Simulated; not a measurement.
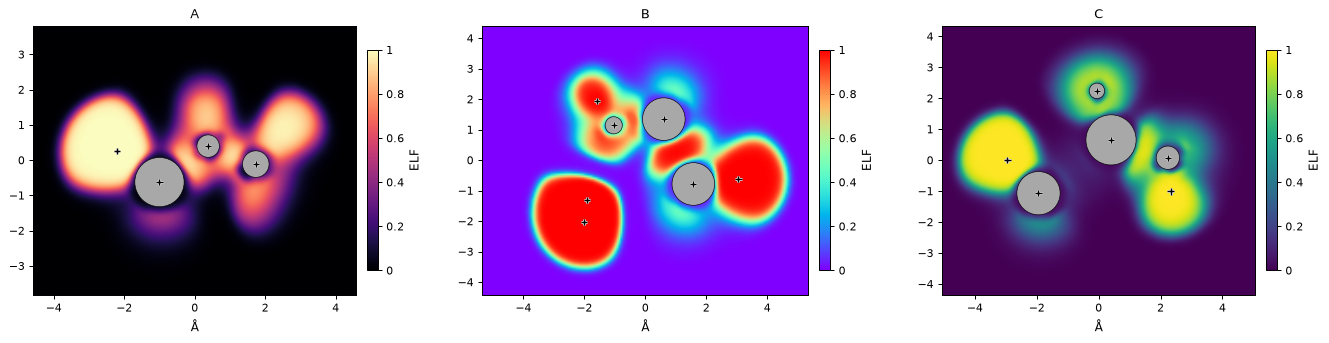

The ELF of 3 systems, each on a plane through atoms (crosses mark nuclei in the plane; grey discs cover the cores).

These are results of an electronic-structure code, RKS PBE0-D4/def2-TZVPP, not measurements.

System 1: CH₇NSi···H₂, the plane of atoms N2, Si1 and H4. The reactant side of a reaction path; geometry: PBE0-D4/def2-TZVP.

```
atom    x (Å)    y (Å)    z (Å)
  Si   0.4049   0.0978   1.5692
   N   0.5618  -0.1331  -0.1260
   C  -0.2890  -1.0330  -0.8758
   H   1.3665   1.1594   1.9631
   H  -0.9942   0.5116   1.8597
   H   0.6796  -1.1124   2.4038
   H  -0.6003   1.9312  -1.2981
   H  -0.9926   2.4018  -1.7290
   H   1.4800  -0.0213  -0.5260
   H  -0.3472  -0.7303  -1.9252
   H  -1.3056  -0.9909  -0.4754
   H   0.0361  -2.0810  -0.8403
```

System 2: CH₆AlF₃Si, the plane of atoms Al1, C6 and H10. A transition-state structure; geometry: PBE0-D4/def2-TZVP.

```xyz
12

Al   -0.8302   -0.4508   -0.1829
F     0.3487   -0.4842    1.1693
F     0.7364   -0.2969   -1.0434
F    -1.3968   -1.9819   -0.4093
Si    2.0346   -0.5012    0.3151
C    -1.9478    1.1151   -0.2487
H     2.5088    0.0274    1.6203
H     2.1969   -1.9615    0.2166
H     2.9040    0.2260   -0.6457
H    -1.3762    2.0325   -0.0863
H    -2.7311    1.0730    0.5127
H    -2.4473    1.2027   -1.2174
```

System 3: H₆OSi₂···H₂, the plane of atoms O2, Si1 and Si5. The reactant side of a reaction path; geometry: PBE0-D4/def2-TZVP.

```csv
atom,x (Å),y (Å),z (Å)
Si,-0.9062,-0.7530,-0.5744
O,0.6228,-1.2632,-0.9512
H,-1.6778,-1.8333,0.1073
H,-1.6690,-0.3938,-1.8060
Si,-0.6989,1.1085,0.8257
H,2.5981,0.0705,0.0780
H,3.0454,0.5440,0.4455
H,0.7078,-2.0283,-1.5218
H,0.0328,2.2092,0.1450
H,-2.0670,1.5857,1.1696
H,0.0120,0.7537,2.0822
```

Question: Which map belongs to which system?

Answer: Panel A is system 1, CH₇NSi···H₂: the plane holds Si, N, C and H. C–N (1.45 Å): the ELF peaks at about 0.90 between the atoms (a covalent bond). Panel B is system 3, H₆OSi₂···H₂: the plane holds Si, O and H. O2···H6 (2.60 Å): the ELF dips to about 0 between them (a non-bonded, intermolecular contact). Panel C is system 2, CH₆AlF₃Si: the plane holds Al, F, Si, C and H. Al–F (1.65 Å): the ELF peaks at about 0.85 in the valence shell of F, 0.6 Å from its nucleus, and is about 0.30 at the midpoint.

Run times: 3 timed runs behind this (PBE0-D4/def2-TZVPP; inputs of 11 to 12 atoms) took 2 to 2.7 s of wall time each, on 4 to 8 threads of Arm Neoverse V1. Launch command of the longest: `dft run in.yaml --threads 8 --pin off --events-out ev --progress --plain --max-ram 19148MiB`. The hosts were shared, and the program was a development build.
